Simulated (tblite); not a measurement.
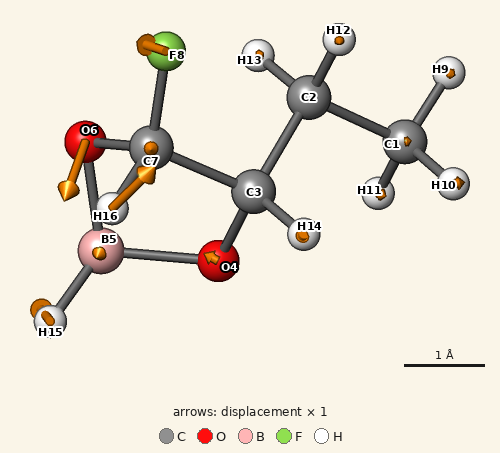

This is a relaxation of C4H8BFO2. The starting structure is drawn; orange arrows show the displacements, at their true length. The two geometries are superimposed by the best rigid fit.

The picture is a ball-and-stick view, seen from a free direction.

The calculation used GFN2-xTB geometry optimisation, gas phase (tblite). 

What did the optimiser do to the structure, and how much energy did it gain?

The largest move after the best rigid fit is that of O6, 1.12 Å. By element the largest moves are O 1.12 Å, H 1.04 Å, F 0.71 Å, B 0.19 Å, C 0.17 Å. Near-neighbour distances that change, for instance: O4–B5 1.475 → 1.346 Å, B5–O6 1.460 → 1.372 Å, B5–H15 1.197 → 1.158 Å, O6–C7 1.412 → 1.379 Å. Bond angles that change, for instance: B5–O6–C7 98.0° → 108.7°, O4–B5–O6 102.8° → 112.6°, C2–C3–C7 105.9° → 113.9°. Groups turn about O6–C7 by about 60°, C3–C7 by about 50°. Over 80 geometry steps the energy falls by 53.0 kcal/mol.

Timing: the GFN2-xTB geometry optimisation behind this (16 atoms in its input) took 0.44 s of wall time on one thread of Arm Neoverse V1, with a peak memory of 0.18 GiB. The host was shared with other jobs, which can slow a run.
